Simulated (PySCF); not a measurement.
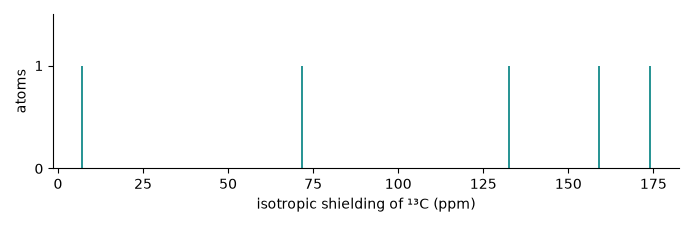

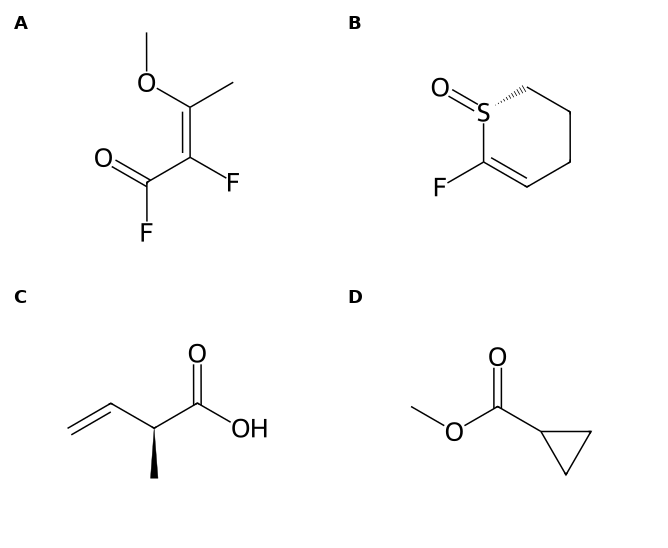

The sticks are computed shieldings of one of the molecules, for one fixed geometry (GFN2-xTB) with near-equal lines merged to their mean. Low shielding means a high chemical shift. Method: GIAO PBE0/pcSseg-1 NMR shielding, non-relativistic, gas phase (PySCF 2.14.0).

**Which molecule gives this pattern?**

B, `O=[S@@]1CCCC=C1F`. Its 5 C atoms give lines at 6.9, 71.6, 132.4, 159.0, 174.1 ppm.

Cost: 4 timed runs behind this (PBE0/pcSseg-1 NMR shielding; inputs of 15 atoms) needed 16 to 76 s of wall time each, on one thread (processor not recorded).
